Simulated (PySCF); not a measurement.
## Geometry relaxation, with input and output: C₃H₉B

- system: C₃H₉B, SMILES CB(C)C
- method: PBE0-D3(BJ)/def2-SVPD geometry optimisation, gas phase (PySCF 2.14.0)

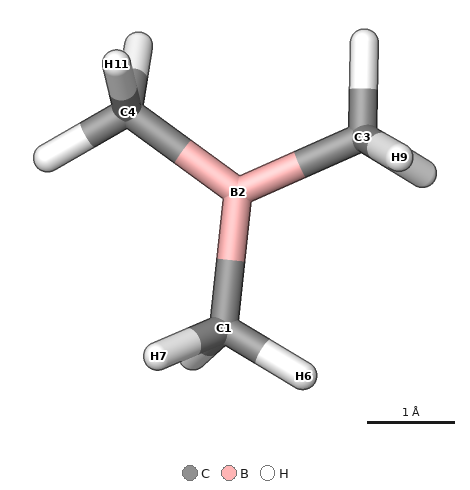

*The structure as given in the input (stick view, seen on its broad side; atoms are numbered from 1 in the order of the input).*

## Input file
```
{"job": {"xc": "PBE0", "basis": "def2-SVPD", "d3": "d3bj", "grid": 2, "kind": "geom"}, "charge": 0, "multiplicity": 1}
C      1.360179    -0.771148    -0.202990
B     -0.000777    -0.001512     0.007797
C     -1.371753    -0.763326    -0.163586
C      0.010833     1.532727     0.375405
H      1.895697    -0.834138     0.744482
H      1.248394    -1.784870    -0.580195
H      2.023133    -0.232651    -0.878658
H     -2.246788    -0.176973     0.106201
H     -1.494710    -1.076378    -1.200692
H     -1.390606    -1.680308     0.423911
H     -0.417254     2.108608    -0.445384
H      1.000555     1.937108     0.573492
H     -0.616900     1.742864     1.240218
```

The first line tells a small driver script what to run in PySCF; the rest is the geometry in Å.

Command:
```bash
OMP_NUM_THREADS=1 python <driver script> task.json out
```

## The program's output
```
step   0  E = -144.32217705  max force = 0.010699
step   1  E = -144.32349868  max force = 0.001340
step   2  E = -144.32351483  max force = 0.000542
step   3  E = -144.32351788  max force = 0.000093
optimisation converged
```

## Trajectory as extended XYZ (Å, eV, eV/Å), 4 frames, from step=0 to step=3
```
13
Properties=species:S:1:pos:R:3:forces:R:3 step=0 energy=-3927.20647
C     1.3602   -0.7712   -0.2030   -0.5502   0.0562  -0.0943
B    -0.0008   -0.0015    0.0078    0.0008   0.0016  -0.0172
C    -1.3718   -0.7633   -0.1636    0.2983   0.4359   0.1904
C     0.0108    1.5327    0.3754    0.2447  -0.5063  -0.0059
H     1.8957   -0.8341    0.7445    0.2110   0.0540   0.4366
H     1.2484   -1.7849   -0.5802   -0.0619  -0.4086  -0.1307
H     2.0231   -0.2326   -0.8787    0.2787   0.3084  -0.2359
H    -2.2468   -0.1770    0.1062   -0.3419   0.2511   0.0899
H    -1.4947   -1.0764   -1.2007    0.0337  -0.1635  -0.4457
H    -1.3906   -1.6803    0.4239    0.0725  -0.4253   0.2100
H    -0.4173    2.1086   -0.4454   -0.2506   0.1970  -0.3711
H     1.0006    1.9371    0.5735    0.4038   0.1555   0.0525
H    -0.6169    1.7429    1.2402   -0.3390   0.0440   0.3213
13
Properties=species:S:1:pos:R:3:forces:R:3 step=1 energy=-3927.24243
C     1.3294   -0.8166   -0.2612    0.0658  -0.0308  -0.0097
B    -0.0020   -0.0207   -0.0046    0.0005  -0.0004   0.0008
C    -1.3900   -0.7441   -0.1542   -0.0639  -0.0334  -0.0217
C     0.0560    1.5008    0.3870   -0.0054   0.0689   0.0270
H     1.8823   -0.8811    0.6947   -0.0232   0.0183  -0.0229
H     1.2056   -1.8386   -0.6457   -0.0183  -0.0034   0.0001
H     2.0020   -0.2625   -0.9383   -0.0190   0.0075   0.0268
H    -2.2702   -0.1439    0.1151    0.0056   0.0152   0.0050
H    -1.5096   -1.0724   -1.2032    0.0251   0.0024   0.0334
H    -1.4078   -1.6774    0.4354    0.0211   0.0164  -0.0182
H    -0.3872    2.0877   -0.4396   -0.0001  -0.0333   0.0190
H     1.0608    1.9025    0.5790    0.0119  -0.0108  -0.0111
H    -0.5844    1.7144    1.2596   -0.0001  -0.0164  -0.0284
13
Properties=species:S:1:pos:R:3:forces:R:3 step=2 energy=-3927.24287
C     1.3292   -0.8172   -0.2616    0.0155  -0.0183  -0.0121
B    -0.0021   -0.0206   -0.0041   -0.0001  -0.0007   0.0003
C    -1.3906   -0.7437   -0.1542   -0.0279   0.0020  -0.0019
C     0.0567    1.5013    0.3877    0.0117   0.0196   0.0158
H     1.8798   -0.8809    0.6946   -0.0051   0.0051   0.0021
H     1.2036   -1.8388   -0.6472   -0.0053   0.0046   0.0014
H     2.0011   -0.2604   -0.9358   -0.0030   0.0060   0.0056
H    -2.2705   -0.1428    0.1149    0.0063   0.0014   0.0002
H    -1.5064   -1.0727   -1.2023    0.0088  -0.0019   0.0017
H    -1.4055   -1.6766    0.4347    0.0080   0.0004  -0.0005
H    -0.3889    2.0844   -0.4390   -0.0052  -0.0080  -0.0030
H     1.0624    1.9025    0.5767   -0.0014  -0.0053  -0.0055
H    -0.5841    1.7136    1.2593   -0.0024  -0.0047  -0.0042
13
Properties=species:S:1:pos:R:3:forces:R:3 step=3 energy=-3927.24296
C     1.3292   -0.8175   -0.2619   -0.0037  -0.0010  -0.0048
B    -0.0021   -0.0206   -0.0038    0.0002   0.0009   0.0002
C    -1.3911   -0.7433   -0.1541   -0.0002   0.0043   0.0006
C     0.0572    1.5013    0.3882    0.0046  -0.0025   0.0031
H     1.8776   -0.8816    0.6953   -0.0004  -0.0015   0.0038
H     1.2029   -1.8382   -0.6492    0.0013   0.0014  -0.0004
H     2.0014   -0.2582   -0.9337    0.0015   0.0006   0.0001
H    -2.2707   -0.1419    0.1143    0.0010  -0.0015  -0.0008
H    -1.5043   -1.0733   -1.2021    0.0000  -0.0016  -0.0024
H    -1.4042   -1.6758    0.4353   -0.0003  -0.0012   0.0026
H    -0.3911    2.0817   -0.4389   -0.0026   0.0005  -0.0030
H     1.0632    1.9027    0.5744   -0.0018   0.0007  -0.0009
H    -0.5832    1.7129    1.2601    0.0003   0.0009   0.0018
```

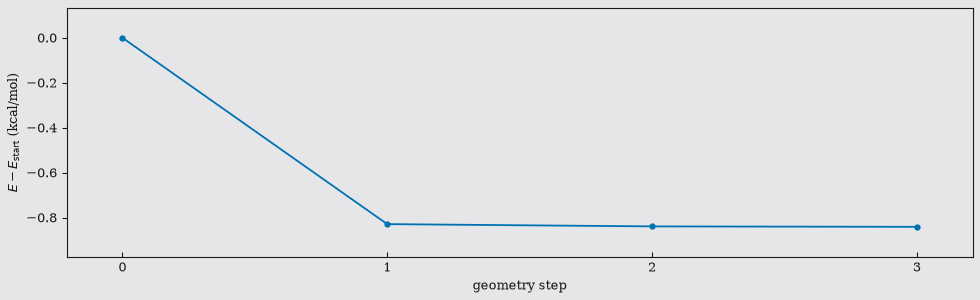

*Progress of the relaxation, step by step (steps are counted from 0).*

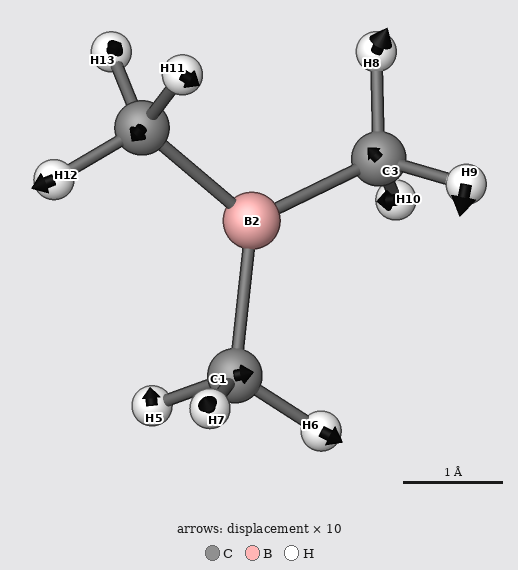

*The starting structure with the displacements as black arrows, magnified 10 times (ball-and-stick view, seen at a tilt). The two geometries are laid on each other by the best rigid fit.*

Over 3 geometry steps the energy falls by 0.84 kcal/mol. Largest force component: 0.55 eV/Å at the start, 0.0048 eV/Å at the end. H9 moves most after the best rigid fit: 0.034 Å. By element the largest moves are H 0.034 Å, C 0.020 Å, B 0.002 Å. Among the contacts that change: C1–H5 1.090 → 1.105 Å, C1–H6 1.087 → 1.099 Å, B2–C3 1.578 → 1.573 Å. (Atoms are counted from 1 in the order of the input.)

## Summary

```csv
quantity,value
outcome,converged
total energy,−144.323518 hartree
dipole moment,0.03 D
point group,C1
hardware,"1 CPU thread, shared host"
wall time,55 s
peak memory,0.61 GiB
```

Hardware used: one thread of Arm Neoverse N1. The machine was shared with other jobs.
